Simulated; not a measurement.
# Bridging oxygens in 43CaO–43SiO₂–14Al₂O₃ (mol %) glass

A 43CaO–43SiO₂–14Al₂O₃ (mol %) glass at 2.82 g/cm³. 160 atoms were melted at 4500 K with the pair potential of Pedone and co-workers (2006) and cooled to 300 K at 20 K/ps. After that cell and atoms were relaxed with PBE.

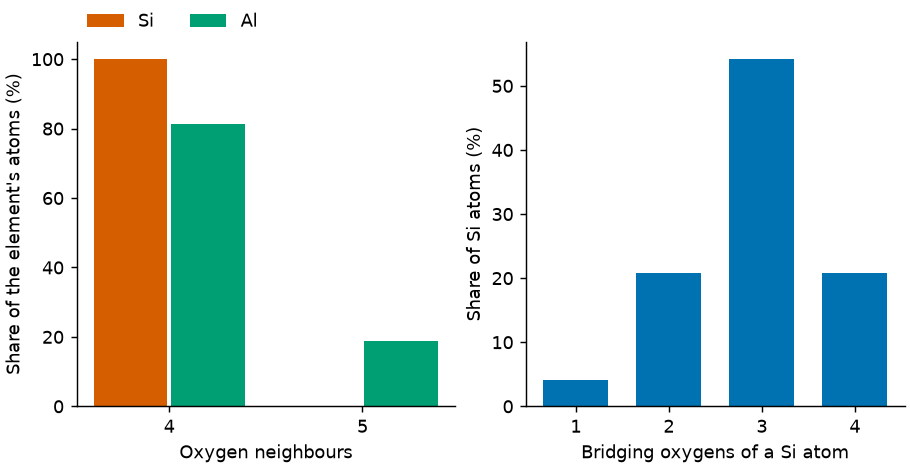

All 24 Si atoms have four oxygen neighbours. Of the 16 Al atoms 13 have four oxygen neighbours and 3 have five. Bonds to Ca aren't counted here. An oxygen bridges where it is bound to two or more Si or Al atoms: 63 of the 96 oxygens do, 33 hang on one such atom. On average a Si atom has 2.92 bridging oxygens. Of the 69 pairs of neighbouring units (each a Si or Al atom with its oxygens), 67 share a corner and 2 an edge. Real glass of this kind has fewer aluminium atoms without exactly four oxygens; some of these come from the fast quench.

Unless a measurement is named, the values are calculated.

Cost of the run (cell relaxation, PBE, Ca3Al2Si3O12, 160 atoms, k-mesh 1×1×1, cutoff 420 eV): 11 min of wall time on 4 threads of Arm Neoverse V1, shared host.
